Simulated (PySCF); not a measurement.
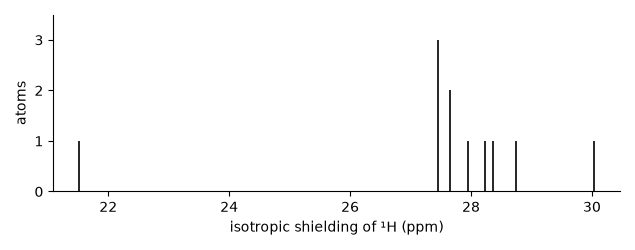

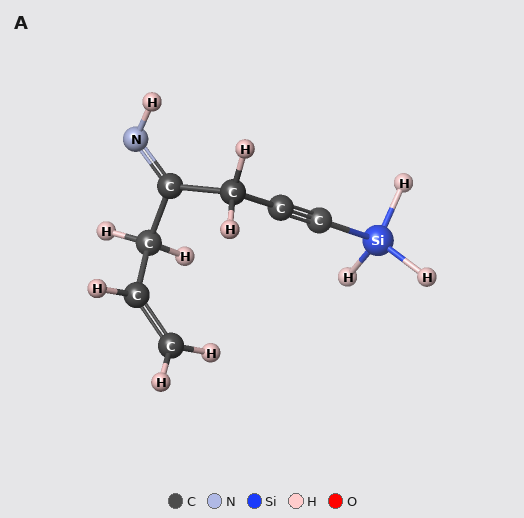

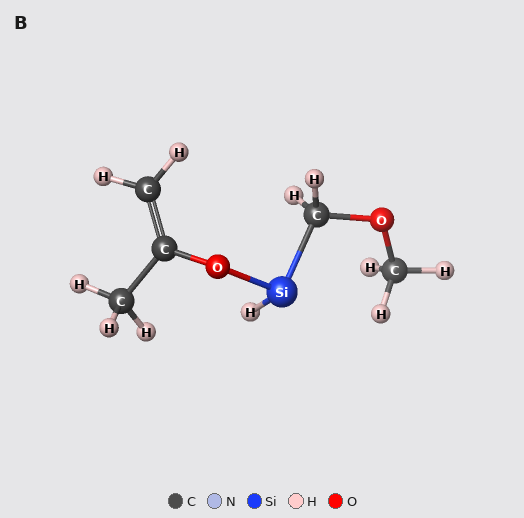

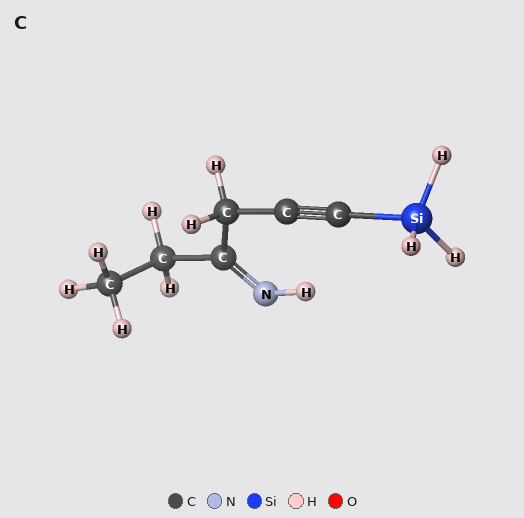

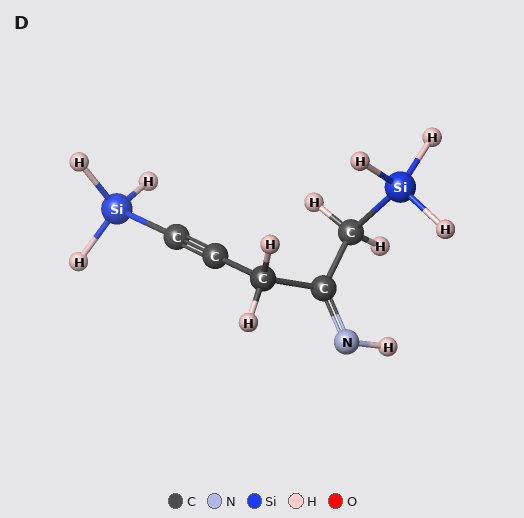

The sticks are computed shieldings of one of the molecules, for one fixed geometry (GFN2-xTB) with near-equal lines merged to their mean. Low shielding means a high chemical shift. Method: GIAO PBE0/pcSseg-1 NMR shielding, non-relativistic, gas phase (PySCF 2.14.0).

### Which molecule gives this pattern?

D, `[H]/N=C(\C[SiH3])CC#C[SiH3]`. Its 11 H atoms give lines at 21.52, 27.46 (3 atoms), 27.66 (2 atoms), 27.96, 28.24, 28.37, 28.74, 30.04 ppm.

The geometry is semi-empirical. Around Si such bond lengths and angles can be off by a tenth of an ångström or more and by several degrees, and values that hang on the shape move with them.

Time and hardware: 4 timed runs behind this (PBE0/pcSseg-1 NMR shielding; inputs of 19 to 20 atoms) took 35 to 40 s of wall time each, on one thread of AMD EPYC 7R43 or Arm Neoverse V2. The hosts were shared, so the times are rough.
